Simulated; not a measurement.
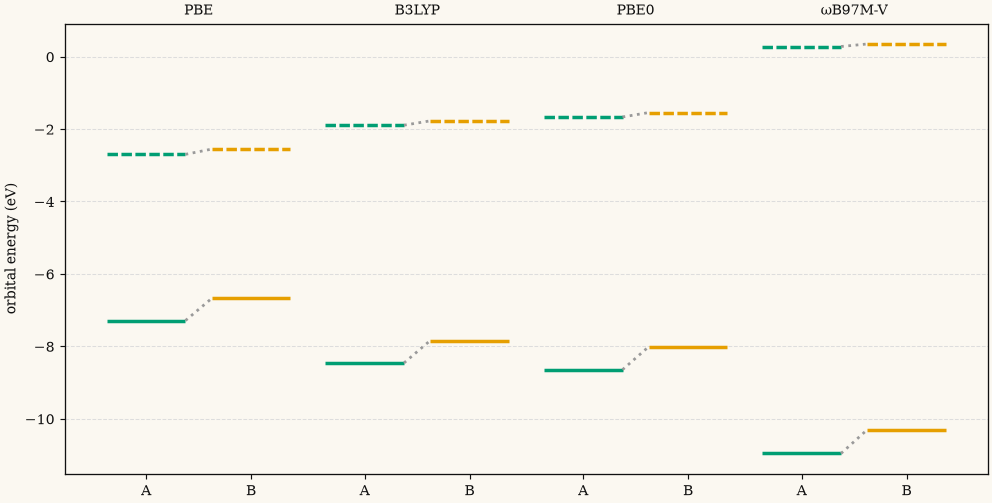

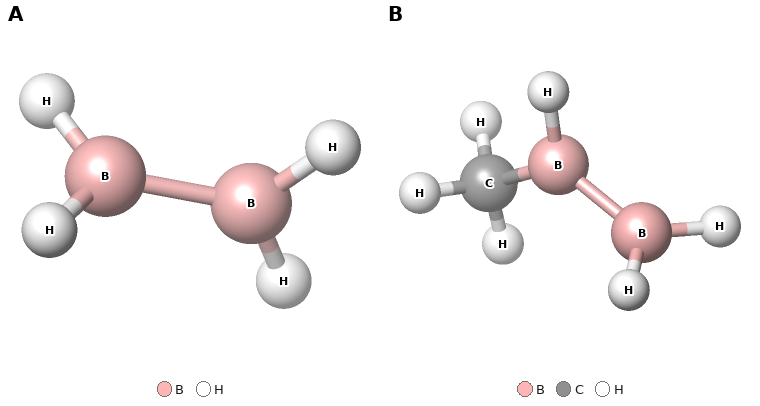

One change: A, B₂H₄ (SMILES BB), becomes B, CH₆B₂ (SMILES BBC). H on B is replaced by CH₃. HOMO (solid) and LUMO (dashed) computed in def2-TZVPP at PBE0-D4/def2-TZVP geometries, both minima by their frequencies, gas phase. Empty levels above zero depend strongly on the basis.

> What does the change do to HOMO and LUMO?

PBE: the HOMO rises by 0.61 eV, the LUMO rises by 0.15 eV, and the separation goes from 4.59 to 4.12 eV. B3LYP: the HOMO rises by 0.62 eV, the LUMO rises by 0.12 eV, and the separation goes from 6.57 to 6.07 eV. PBE0: the HOMO rises by 0.64 eV, the LUMO rises by 0.12 eV, and the separation goes from 6.98 to 6.47 eV. ωB97M-V: the HOMO rises by 0.66 eV, the LUMO rises by 0.07 eV, and the separation goes from 11.24 to 10.65 eV.

> Do the functionals agree on the effect?

They agree on the direction for both levels; the HOMO shift lies between 0.61 and 0.66 eV and the LUMO shift between 0.07 and 0.15 eV, while the separations themselves differ by up to 6.7 eV between functionals.
